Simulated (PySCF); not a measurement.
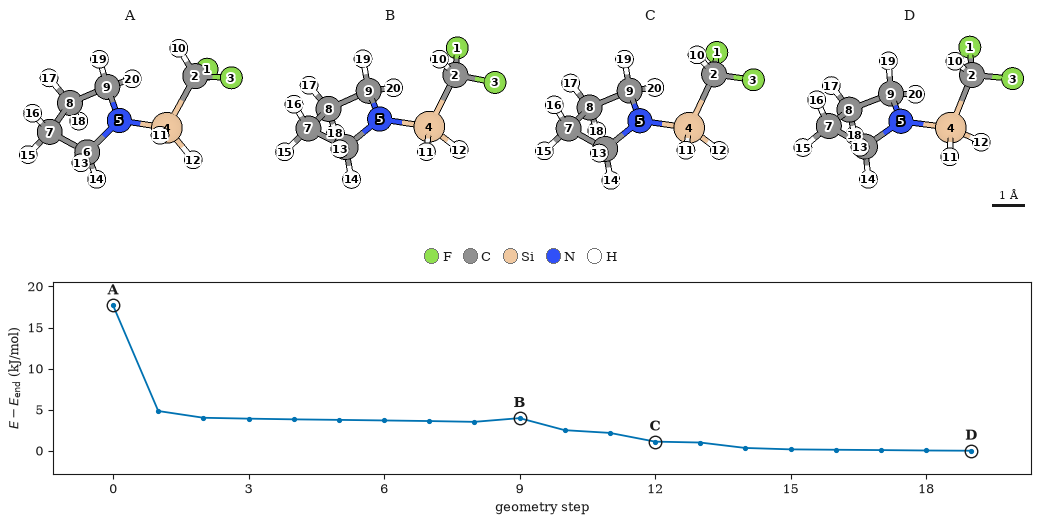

Frames of a relaxation of C5H11F2NSi, marked on the history of the run. A ball-and-stick model, seen at a tilt.

The start comes from GFN2-xTB. Its atoms were then displaced at random by about 0.01 Å.

These are results of PySCF, PBE0-D3(BJ)/def2-SVP geometry optimisation, gas phase, not measurements. 

### What happens along the run?

The atom that moves furthest after the best rigid fit is F1 (1.15 Å). Largest moves by element: F 1.15 Å, H 1.04 Å, C 0.47 Å, Si 0.36 Å, N 0.15 Å. Some distances before and after: Si4–H12 1.459 → 1.498 Å, C9–H19 1.081 → 1.106 Å, Si4–H11 1.467 → 1.492 Å, C6–H13 1.080 → 1.103 Å. Among the angles between lasting bonds that change: Si4–N5–C9 127.9° → 122.4°, C2–Si4–N5 104.9° → 109.3°, Si4–N5–C6 121.6° → 125.7°. Among other motions, torsion angles change about Si4–N5 by about 45°. After 19 geometry steps the energy has fallen by 17.7 kJ/mol. From step 0 to 9: F1 moves most (0.97 Å), energy −13.7 kJ/mol. From step 9 to 12: F1 moves most (0.25 Å), energy −2.86 kJ/mol. From step 12 to 19: F1 moves most (0.41 Å), energy −1.11 kJ/mol.

Timing: the PBE0-D3(BJ)/def2-SVP geometry optimisation behind this (20 atoms in its input) needed 7.2 min on one thread of Arm Neoverse V1, with a peak memory of 0.94 GiB. The host was shared with other jobs, which can slow a run.
